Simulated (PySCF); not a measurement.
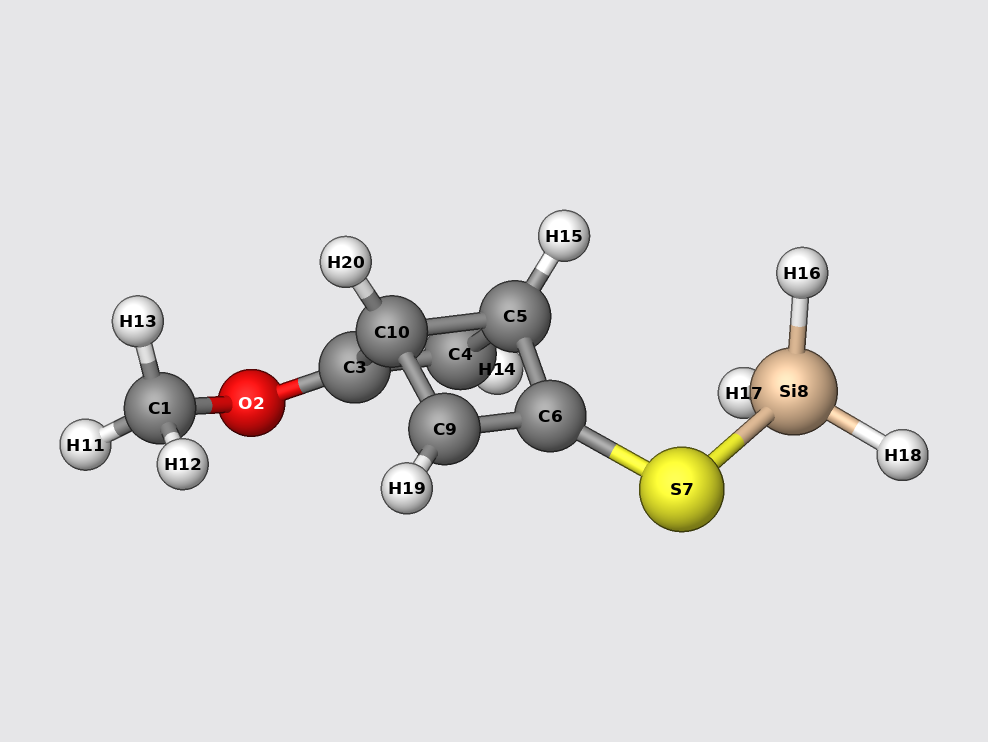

Every bond is drawn as one stick. The geometry was computed by an optimisation with GFN2-xTB. No frequency run is at hand to confirm it as a minimum. Level of theory: PBE0/pcSseg-1 (PySCF 2.14.0).

List the Mayer bond orders of C1–O2, O2–C3, C3–C4, C3–C10, C4–C5, C5–C6, C5–C10, C6–S7, C6–C9, S7–Si8, C9–C10 (bonds between heavy atoms, one of each equivalent set).

```json
{"bond": "C1–O2", "Mayer order": "0.90", "length (Å)": "1.412"}
{"bond": "O2–C3", "Mayer order": "1.05", "length (Å)": "1.343"}
{"bond": "C3–C4", "Mayer order": "1.73", "length (Å)": "1.336"}
{"bond": "C3–C10", "Mayer order": "0.99", "length (Å)": "1.518"}
{"bond": "C4–C5", "Mayer order": "1.00", "length (Å)": "1.512"}
{"bond": "C5–C6", "Mayer order": "0.95", "length (Å)": "1.517"}
{"bond": "C5–C10", "Mayer order": "0.96", "length (Å)": "1.557"}
{"bond": "C6–S7", "Mayer order": "1.04", "length (Å)": "1.739"}
{"bond": "C6–C9", "Mayer order": "1.72", "length (Å)": "1.337"}
{"bond": "S7–Si8", "Mayer order": "0.93", "length (Å)": "2.155"}
{"bond": "C9–C10", "Mayer order": "0.99", "length (Å)": "1.513"}
```

The geometry is semi-empirical. Around Si such bond lengths and angles can be off by a tenth of an ångström or more and by several degrees, and values that hang on the shape move with them.

Cost: the PBE0/pcSseg-1 NMR shielding run behind this (20 atoms in its input) took 75 s of wall time on one thread of Arm Neoverse V1, with a peak memory of 1.1 GiB. The host was shared with other jobs, which can slow a run.
